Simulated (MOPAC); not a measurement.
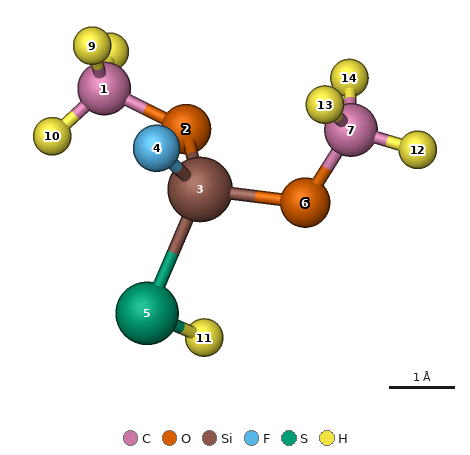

*The structure as given in the input (ball-and-stick view, seen at a tilt; atoms are numbered from 1 in the order of the input).*

## Run report: C2H7FO2SSi, excited-state calculation

System: C2H7FO2SSi.
Method: PM6-D3H4, closed shell, dispersion D3H4, in an applied electric field, COSMO solvent thf (MOPAC 23.2.5).

The geometry: force field.

**Log**
```
MOPAC v23.2.5
PM6-D3H4 CALCULATION RESULTS

 *  PM6-D3H4   - CORRECT DISPERSION AND HYDROGEN BOND TERMS USING THE D3H4 METHOD
 *  CIS        - C.I. USES 1 ELECTRON EXCITATIONS ONLY
 *  FIELD      - AN EXTERNAL ELECTRIC FIELD IS TO BE USED
 *  C.I.=(N,M) - 3 DOUBLY FILLED LEVELS USED IN A C.I. INVOLVING 4 M.O.'S
 *  EPS=7.43   - USE COSMO IMPLICIT SOLVATION MODEL
 *  1SCF       - DO 1 SCF AND THEN STOP
 *  THREADS=1  - MULTI-THREADING NOT USED
 *  AUX        - OUTPUT AUXILIARY INFORMATION
 *  MECI       - M.E.C.I. WORKING TO BE PRINTED
MECI CIS EPS=7.43 C.I.=(4,3) 1SCF FIELD=(0,0,0.1) PM6-D3H4 AUX(PRECISION=6) T=10M THREADS=1

  ATOM    CHEMICAL      BOND LENGTH      BOND ANGLE     TWIST ANGLE
 NUMBER    SYMBOL       (ANGSTROMS)      (DEGREES)       (DEGREES)
   (I)                     NA:I           NB:NA:I       NC:NB:NA:I       NA    NB    NC
     1       C          0.00000000       0.0000000       0.0000000        0     0     0
     2       O          1.43667200  *    0.0000000       0.0000000        1     0     0
     3      Si          1.66709800  *  119.5736200  *    0.0000000        2     1     0
     4       F          1.49056100  *  109.7361800  *  -39.6611500  *     3     2     1
     5       S          2.12996700  *  111.2128800  * -118.7360700  *     3     4     2
     6       O          1.67286000  *  110.2991300  *  121.9421900  *     3     4     2
     7       C          1.40037500  *  117.0359600  *  -52.0076600  *     6     3     4
     8       H          1.06268000  *  107.3545500  *  177.9396200  *     1     2     3
     9       H          1.12664200  *  111.1026100  *  115.6215800  *     1     8     2
    10       H          1.09387800  *  114.0097700  *  121.0630400  *     1     8     9
    11       H          1.32342500  *   97.4403100  * -171.7707200  *     5     3     4
    12       H          1.09481100  *  107.6681900  *  178.9462700  *     7     6     3
    13       H          1.17397600  *  106.1770100  *  119.4951000  *     7    12     6
    14       H          1.06307600  *  109.8918700  *  116.5461400  *     7    12    13

          CARTESIAN COORDINATES

    NO.       ATOM           X           Y           Z

     1         C          0.0000      0.0000      0.0000
     2         O          1.4367      0.0000      0.0000
     3        Si          2.2595      1.4499      0.0000
     4         F          1.5685      2.4207     -0.8955
     5         S          2.3096      2.1554      2.0091
     6         O          3.8408      1.2256     -0.4974
     7         C          4.0441      0.8956     -1.8431
     8         H         -0.3170     -1.0136     -0.0365
     9         H         -0.3128      0.5565     -0.9283
    10         H         -0.3911      0.5581      0.8556
    11         H          3.1114      1.2231      2.4982
    12         H          5.1233      0.8043     -2.0035
    13         H          3.6790      1.7540     -2.5558
    14         H          3.5576     -0.0032     -2.1356

           Empirical Formula: C2 H7 O2 Si F S  =    14 atoms

      MOLECULAR POINT GROUP   :   C1

      RHF CALCULATION, NO. OF DOUBLY OCCUPIED LEVELS = 22

          THE ELECTRIC FIELD IS   0.00000   0.00000   0.10000 VOLTS/ANGSTROM

 -------------------------------------------------------------------------------
 MECI CIS EPS=7.43 C.I.=(4,3) 1SCF FIELD=(0,0,0.1) PM6-D3H4 AUX(PRECISION=6) T=10M THREADS=1

     1SCF WAS SPECIFIED, SO BFGS WAS NOT USED
     SCF FIELD WAS ACHIEVED

                              PM6-D3H4 CALCULATION

          FINAL HEAT OF FORMATION =       -235.63531 KCAL/MOL =    -985.89816 KJ/MOL
          VAN DER WAALS AREA      =        157.75 SQUARE ANGSTROMS

          DIELECTRIC ENERGY       =         -0.39226 EV
          COSMO AREA              =        157.75 SQUARE ANGSTROMS
          COSMO VOLUME            =        154.21 CUBIC ANGSTROMS

          IONIZATION POTENTIAL    =          9.681949 EV          STATE:   1 SINGLET A
          HOMO LUMO ENERGIES (EV) =         -9.682 -0.302
          NO. OF FILLED LEVELS    =         22
          MOLECULAR WEIGHT        =        142.2200         POINT GROUP:  C1

          MOLECULAR DIMENSIONS (Angstroms)

            Atom       Atom       Distance
            H    12    H    10     6.21634
            H    11    H     9     4.65797
            F     4    H     8     3.30733

          SCF CALCULATIONS        =          2

          WALL-CLOCK TIME         =      0.035 SECONDS
          COMPUTATION TIME        =      0.036 SECONDS

  ATOM    CHEMICAL      BOND LENGTH      BOND ANGLE     TWIST ANGLE
 NUMBER    SYMBOL       (ANGSTROMS)      (DEGREES)       (DEGREES)
   (I)                     NA:I           NB:NA:I       NC:NB:NA:I       NA    NB    NC
     1       C          0.00000000       0.0000000       0.0000000        0     0     0
     2       O          1.43667200  *    0.0000000       0.0000000        1     0     0
     3      Si          1.66709800  *  119.5736200  *    0.0000000        2     1     0
     4       F          1.49056100  *  109.7361800  *  -39.6611500  *     3     2     1
     5       S          2.12996700  *  111.2128800  * -118.7360700  *     3     4     2
     6       O          1.67286000  *  110.2991300  *  121.9421900  *     3     4     2
     7       C          1.40037500  *  117.0359600  *  -52.0076600  *     6     3     4
     8       H          1.06268000  *  107.3545500  *  177.9396200  *     1     2     3
     9       H          1.12664200  *  111.1026100  *  115.6215800  *     1     8     2
    10       H          1.09387800  *  114.0097700  *  121.0630400  *     1     8     9
    11       H          1.32342500  *   97.4403100  * -171.7707200  *     5     3     4
    12       H          1.09481100  *  107.6681900  *  178.9462700  *     7     6     3
    13       H          1.17397600  *  106.1770100  *  119.4951000  *     7    12     6
    14       H          1.06307600  *  109.8918700  *  116.5461400  *     7    12    13

                             CARTESIAN COORDINATES

   1    C        0.000000000     0.000000000     0.000000000
   2    O        1.436672000     0.000000000     0.000000000
   3   Si        2.259454020     1.449912235     0.000000000
   4    F        1.568510274     2.420746866    -0.895460191
   5    S        2.309552909     2.155413231     2.009108724
   6    O        3.840820736     1.225556135    -0.497397456
   7    C        4.044112890     0.895620840    -1.843081350
   8    H       -0.316980170    -1.013648123    -0.036466927
   9    H       -0.312831054     0.556480152    -0.928325788
  10    H       -0.391077666     0.558132881     0.855637204
  11    H        3.111402361     1.223058330     2.498195142
  12    H        5.123259221     0.804328401    -2.003455948
  13    H        3.678983676     1.754037809    -2.555836998
  14    H        3.557639147    -0.003201780    -2.135642073

           Empirical Formula: C2 H7 O2 Si F S  =    14 atoms

      MOLECULAR POINT GROUP   :   C1

                  EIGENVALUES
 -42.07590 -30.52312 -30.27004 -29.88802 -24.64016 -24.28033 -18.69341 -16.89939
 -16.72850 -16.62094 -16.57652 -16.03847 -15.60848 -15.43995 -15.09621 -13.66724
 -12.32192 -11.70156 -11.55306 -11.10247 -10.65023  -9.68195  -0.30184   0.03686
   0.45027   0.80731   0.97600   1.23119   1.57956   1.65183   1.73539   1.91633
   2.02563   2.64875   3.17675   3.61616   3.87498   4.60243   4.79767   5.19305
   5.20680   5.49796   5.79892   5.95370   6.24261

              NET ATOMIC CHARGES AND DIPOLE CONTRIBUTIONS

  ATOM NO.   TYPE          CHARGE      No. of ELECS.   s-Pop       p-Pop       d-Pop
    1          C          -0.128708        4.1287     1.09385     3.03486
    2          O          -0.443377        6.4434     1.73361     4.70976
    3         Si           0.655588        3.3444     0.87066     1.07817     1.39558
    4          F          -0.200350        7.2004     1.91457     5.28578
    5          S          -0.467219        6.4672     1.90194     4.46097     0.10431
    6          O          -0.431517        6.4315     1.72746     4.70406
    7          C          -0.158007        4.1580     1.08588     3.07212
    8          H           0.156109        0.8439     0.84389
    9          H           0.155611        0.8444     0.84439
   10          H           0.143001        0.8570     0.85700
   11          H           0.251717        0.7483     0.74828
   12          H           0.158374        0.8416     0.84163
   13          H           0.162160        0.8378     0.83784
   14          H           0.146617        0.8534     0.85338
 DIPOLE           X         Y         Z       TOTAL
 POINT-CHG.    -1.377    -2.327    -3.349     4.304
 HYBRID         0.029     0.555     0.152     0.576
 SUM           -1.348    -1.772    -3.197     3.896

          ATOMIC ORBITAL ELECTRON POPULATIONS

     Atom    s        px        py        pz      x^2-y^2     xz        z^2       yz        xy
    1  C   1.09385   0.72372   1.14893   1.16222
    2  O   1.73361   1.30522   1.63314   1.77140
    3 Si   0.87066   0.35312   0.35229   0.37275   0.24698   0.25045   0.27205   0.29134   0.33476
    4  F   1.91457   1.79048   1.74144   1.75386
    5  S   1.90194   1.63042   1.49838   1.33217   0.00396   0.01073   0.02227   0.02263   0.04472
    6  O   1.72746   1.59155   1.75866   1.35385
    7  C   1.08588   1.15014   1.14268   0.77930
    8  H   0.84389
    9  H   0.84439
   10  H   0.85700
   11  H   0.74828
   12  H   0.84163
   13  H   0.83784
   14  H   0.85338

          MULTI-ELECTRON CONFIGURATION INTERACTION CALCULATION

          COMPONENT OF SPIN  =  0.0

           NO OF CONFIGURATIONS CONSIDERED = 7

 CONFIGURATIONS CONSIDERED IN C.I.
 M.O. NUMBER :        20  21  22  23
          ENERGY

              1        1   1   1   0
         -0.0000       1   1   1   0

              2        1   1   1   0
          4.0394       1   1   0   1

              3        1   1   1   0
          5.3785       1   0   1   1

              4        1   1   1   0
          6.1010       0   1   1   1

              5        1   1   0   1
          4.0394       1   1   1   0

              6        1   0   1   1
          5.3785       1   1   1   0

              7        0   1   1   1
          6.1010       1   1   1   0

  STATE       ENERGY (EV)        Q.N.  SPIN   SYMMETRY              POLARIZATION
         ABSOLUTE     RELATIVE                                X           Y           Z

    1+   -0.000000    0.000000     1+  SINGLET     A
    2     3.703492    3.703492     1   TRIPLET     A
    3     3.988305    3.988305     2   SINGLET     A         0.0107      0.0065      0.0010
    4     4.928778    4.928778     2   TRIPLET     A
    5     5.661379    5.661379     3   SINGLET     A         0.0003      0.0704      0.6178
    6     5.696316    5.696316     3   TRIPLET     A
    7     5.862284    5.862284     4   SINGLET     A         0.0069      0.0014      0.0252
           The "+" symbol indicates the root used.

 *                    *
 * JOB ENDED NORMALLY *
 *                    *

 TOTAL JOB TIME:             0.05 SECONDS

 == MOPAC DONE ==
```

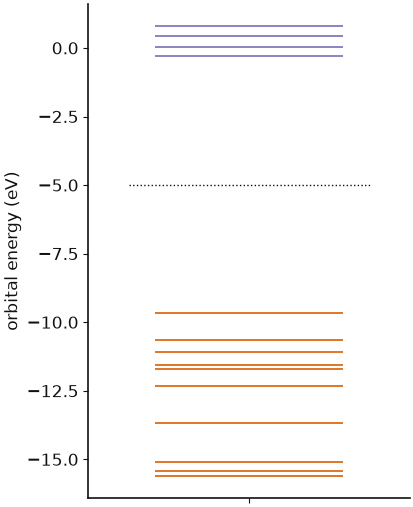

*Orbital energies near the frontier; the dotted line parts filled from empty levels, and levels within 0.02 eV of each other stand side by side.*

Highest filled −9.68 eV, lowest empty −0.30 eV, 9.38 eV apart.

This output came from the following input.

**Input (calc.mop)**
```
MECI CIS EPS=7.43 C.I.=(4,3) 1SCF FIELD=(0,0,0.1) PM6-D3H4 AUX(PRECISION=6) T=10M THREADS=1


C     0.000000  0    0.000000  0    0.000000  0   0   0   0
O     1.436672  1    0.000000  0    0.000000  0   1   0   0
Si    1.667098  1  119.573620  1    0.000000  0   2   1   0
F     1.490561  1  109.736180  1  -39.661150  1   3   2   1
S     2.129967  1  111.212880  1 -118.736070  1   3   4   2
O     1.672860  1  110.299130  1  121.942190  1   3   4   2
C     1.400375  1  117.035960  1  -52.007660  1   6   3   4
H     1.062680  1  107.354550  1  177.939620  1   1   2   3
H     1.126642  1  111.102610  1  115.621580  1   1   8   2
H     1.093878  1  114.009770  1  121.063040  1   1   8   9
H     1.323425  1   97.440310  1 -171.770720  1   5   3   4
H     1.094811  1  107.668190  1  178.946270  1   7   6   3
H     1.173976  1  106.177010  1  119.495100  1   7  12   6
H     1.063076  1  109.891870  1  116.546140  1   7  12  13
```

Run as:
```bash
mopac calc.mop
```

**Results in brief**

| quantity | value |
| --- | --- |
| outcome | converged |
| heat of formation | −235.64 kcal/mol |
| basis functions | 45 |
| HOMO | −9.68 eV |
| LUMO | −0.30 eV |
| dipole moment | 3.90 D |
| hardware | 1 thread of Arm Neoverse N1, 98 GiB of memory available, shared host |
| peak memory | 0.075 GiB |

**Remarks**

MOPAC's energies along a path are heats of formation.
